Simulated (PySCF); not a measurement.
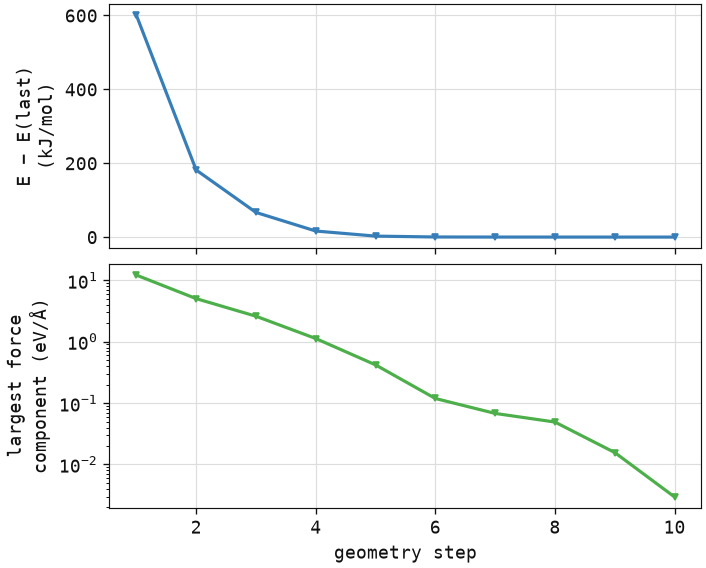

History of a geometry optimisation. The start has point group D2h, which is kept. A held symmetry can leave a saddle point.

Br4 molecule, multiplicity 3; UKS-based PBE, Br def2-SVP; non-relativistic Hamiltonian; density fitting in PySCF 2.14.0.

### How did it end, and what did it gain?

The optimisation met its thresholds at geometry 10, counting the start as the first. The energy fell by about 600 kJ/mol from the first step to the last. The largest force component goes from about 12 eV/Å at the start to 3 × 10⁻³ eV/Å at the end.

The PySCF run behind this (4 atoms in its input) took 60 s of wall time on 4 threads (processor not recorded).
